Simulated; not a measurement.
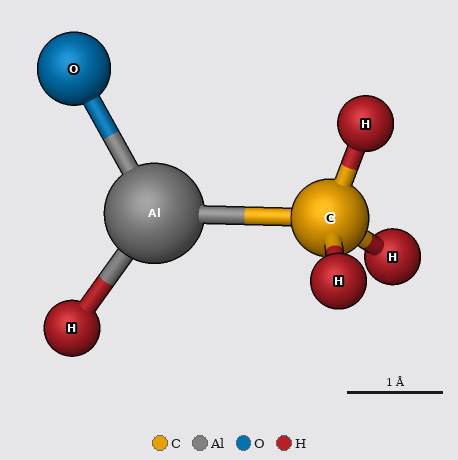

The structure as given in the input (ball-and-stick view, seen at a tilt). Sticks mark near contacts. Bond lengths as drawn: Al–C 1.95 Å, Al–H 1.59 Å, Al–O 1.74 Å and C–H 1.10 Å.

Single-point calculation of CH₄AlO

The run: single-point calculation of CH₄AlO, multiplicity 2. Method and program: MP2/def2-TZVP, UHF.

The geometry was optimised with PBE0/def2-SVP.

### Input file
```yaml
basis:
  gaussian: {orbitals: def2-TZVP}
crystal:
  periodic: [false, false, false]
  atoms:
    - {symbol: C, position_ang: [-0.792884, 0.996709, -0.068053]}
    - {symbol: Al, position_ang: [0.579274, -0.374247, -0.255548]}
    - {symbol: O, position_ang: [0.577565, -1.711222, 0.862062]}
    - {symbol: H, position_ang: [-0.330686, 1.974409, 0.148808]}
    - {symbol: H, position_ang: [-1.508650, 0.771752, 0.736720]}
    - {symbol: H, position_ang: [-1.356993, 1.110071, -1.008815]}
    - {symbol: H, position_ang: [1.743374, -0.435472, -1.330574]}
magnetization: {spin_polarized: true, initial_magnetization: 1}
correlation: {method: mp2, frozen_orbitals: {Al: 5, C: 1, H: 0, O: 1}}
```

Machine: 1 thread of Arm Neoverse V1, 24 GiB of memory available, shared host.

Launched with:
```bash
dft run input.yaml --threads 1 --pin off --max-ram 3480MiB --events-out events.jsonl --progress --plain --runs-dir runs
```

### Log
```
Functional definition: HF
  name "HF"
  exchange = exact_x
  correlation = 0
825 factors; integrals over basis functions are off by at most 1.3e-3 eV
mean field evaluation 1: about -9703.5243 eV, gradient 4.0e1 eV
mean field evaluation 2: about -9703.5314 eV, gradient 4.0e1 eV
mean field evaluation 4: about -9713.2808 eV, gradient 8.6e0 eV
mean field evaluation 8: about -9715.3403 eV, gradient 6.4e-1 eV
mean field evaluation 16: about -9715.3522 eV, gradient 1.6e-6 eV
mean field evaluation 32: about -9715.3416 eV, gradient 8.2e-1 eV
mean field evaluation 64: about -9708.5758 eV, gradient 8.4e0 eV
mean field evaluation 96: about -9715.3522 eV, gradient 8.9e-3 eV
mean field -9715.35216472 eV, -357.0326067514 hartree, gradient 1.6e-6 eV, S^2 0.758208; 8 other end points of the search recorded, 0 dependent functions left out
7 core orbitals not correlated: weight in the atoms' cores, before any rotation towards them, 1.000 or more for the frozen orbitals, at most 0.000 for the correlated occupied ones
reference -9715.35216472 eV, -357.0326067514 hartree; 9, 8 occupied and 107, 108 virtual orbitals, 825 factors
second order -11.77259911 eV of doubles, -0.00000000 eV of singles
Total energy: -9727.12476383 eV, -357.4652417888 hartree
```

### Results in brief

```json
{"quantity": "outcome", "value": "converged"}
{"quantity": "total energy", "value": "−357.465242 hartree"}
{"quantity": "SCF energy", "value": "−357.032607 hartree"}
{"quantity": "MP2 energy", "value": "−357.465242 hartree"}
{"quantity": "correlation energy", "value": "−0.432635 hartree"}
{"quantity": "basis functions", "value": "123"}
{"quantity": "⟨S²⟩", "value": "0.758"}
{"quantity": "SCF solution under orbital rotations", "value": "stable"}
{"quantity": "wall time", "value": "9.3 s"}
{"quantity": "peak memory", "value": "0.22 GiB"}
```
